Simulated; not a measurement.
# Atoms in ScAs

ScAs, orthorhombic, space group Pmma (No. 51), with a = 6.990 Å, b = 3.570 Å and c = 3.174 Å. The picture shows the structure after relaxing cell and atoms with PBE.

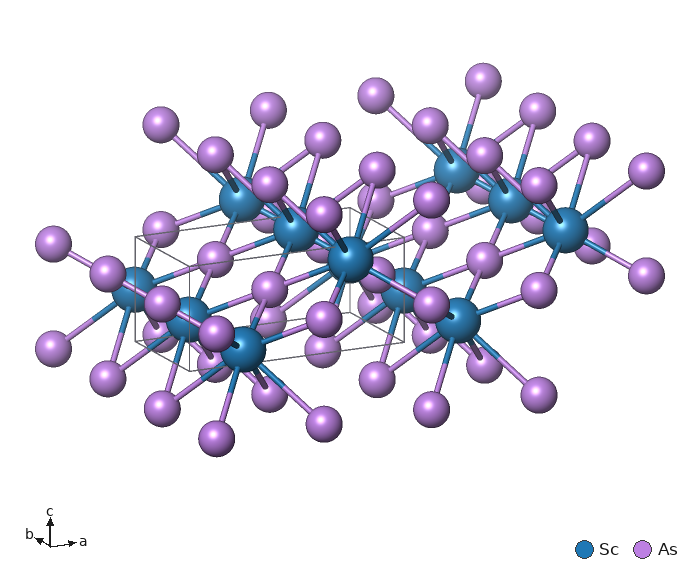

The frame is the conventional cell. Atoms beyond the cell are drawn where they complete the neighbours of those inside.

Around each Sc lie eight As, four at 2.75 Å and four at 3.22 Å. Each As is bound to eight Sc. Taken together, the bonds run through the whole crystal in three dimensions.

With 2 formula units in a cell of 79.2 Å³ the density is 5.03 g/cm³. This arrangement was built for the calculation; it isn't taken from a measured crystal.

Run time: 52 s on 4 threads of Arm Neoverse V2, shared host (cell relaxation, PBE, ScAs, 4 atoms, k-mesh 12×12×6, cutoff 420 eV).
